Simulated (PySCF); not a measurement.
```xyz
7
charge -1, multiplicity 1
B    -0.3014   -0.1447   -0.0828
B     1.3689   -0.1426   -0.1998
Cl    2.4627    1.3121   -0.2299
Cl    2.3778   -1.6577   -0.2897
H    -0.8055    0.9859   -0.0840
H    -0.5640   -0.7478    0.9774
H    -0.7497   -0.8491   -1.0063
```

What structure does this define?

It has 7 atoms: 2 boron, 2 chlorine and 3 hydrogen (B2Cl2H3(-)). Its SMILES string is `[BH3-]B(Cl)Cl`. It has no ring. Among its groups: B–H bond. Coordination: 1 B tetrahedral; 1 B trigonal planar.

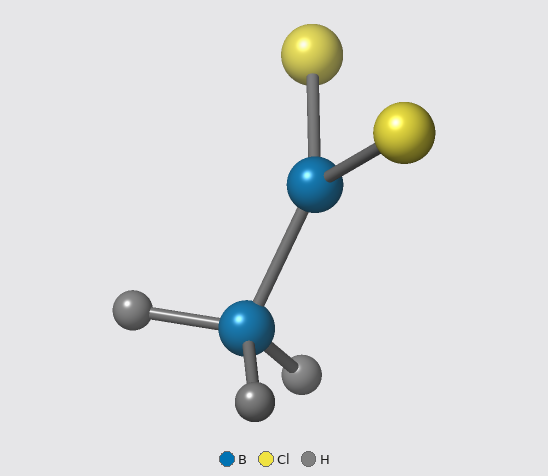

Source: calculation with PySCF.

Timing: the TDDFT PBE0/6-31+G* run behind this (7 atoms in its input) took 3.2 s of wall time on one thread (processor not recorded).
